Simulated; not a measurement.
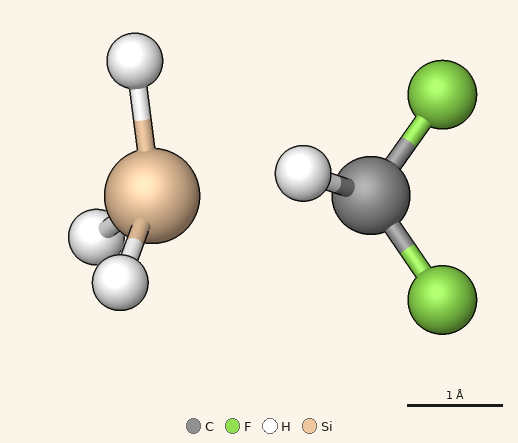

This is the input geometry for a constrained relaxation of CH₄F₂Si. The picture is a ball-and-stick view, seen at a tilt.

The reaction that was planned forms C1–H4, C1–Si5 and breaks H4–Si5 (atoms numbered from 1 in input order).

Theory: RKS PBE0-D4/def2-SVP.

Input file:
```yaml
crystal:
  periodic: [false, false, false]
  atoms:
    - {symbol: C, position_ang: [-0.896000, -0.753600, -0.225900]}
    - {symbol: F, position_ang: [-1.386200, -1.611900, 0.689800]}
    - {symbol: F, position_ang: [-1.484300, -0.913200, -1.428600]}
    - {symbol: H, position_ang: [-0.911400, 0.349300, 0.140300]}
    - {symbol: Si, position_ang: [0.967000, 0.554400, 0.142900]}
    - {symbol: H, position_ang: [2.249600, -0.035100, -0.219000]}
    - {symbol: H, position_ang: [0.666700, 1.719600, -0.678000]}
    - {symbol: H, position_ang: [0.794700, 0.690500, 1.578500]}
basis:
  gaussian: {orbitals: def2-SVP}
hamiltonian: {xc: pbe0, dispersion: d4}
relax: {f_tol: 0.08, max_steps: 120, escape_saddle: false, constraints: [{distance: [0, 3]}, {distance: [0, 4]}, {distance: [3, 4]}]}
```

Launched with:
```bash
dft run in.yaml --threads 2 --pin off --events-out ev --progress --plain --max-ram 4352MiB
```

**What does the optimiser find from here?**

The energy falls by 5.91 kcal/mol in 3 geometry steps. The largest force component left free by the constraints goes from 1.3 to 0.066 eV/Å. H6 moves most after the best rigid fit: 0.30 Å. Largest moves by element: H 0.30 Å, Si 0.16 Å, F 0.10 Å, C 0.10 Å. Among the contacts that change: Si5–H6 1.457 → 1.502 Å, Si5–H8 1.452 → 1.491 Å, Si5–H7 1.457 → 1.491 Å, C1–F3 1.348 → 1.315 Å. Among the angles between lasting bonds that change: H7–Si5–H8 117.2° → 110.7°, F2–C1–H4 112.7° → 116.2°.

The structure at the end:

```xyz
8

C    -0.9794   -0.7036   -0.2143
F    -1.3891   -1.6096    0.6465
F    -1.5409   -0.8317   -1.3964
H    -0.8712    0.3794    0.1934
Si    1.0156    0.4101    0.0971
H     2.4752    0.1356   -0.1271
H     0.5540    1.5554   -0.7390
H     0.7359    0.6643    1.5398
```

The end point in the same view:

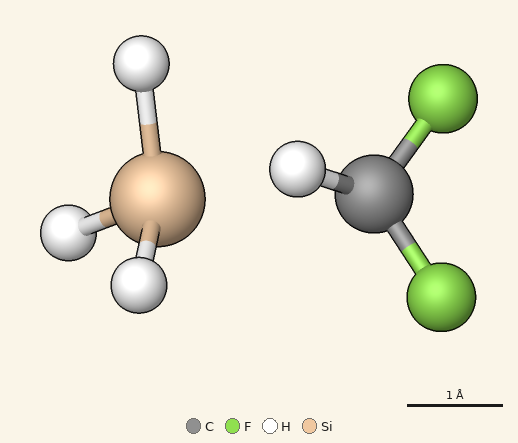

Run time: the PBE0-D4/def2-SVP run behind this (8 atoms in its input) took 7.5 s on 2 threads of Arm Neoverse V1. The host was shared, so the time is rough. The program was a development build.
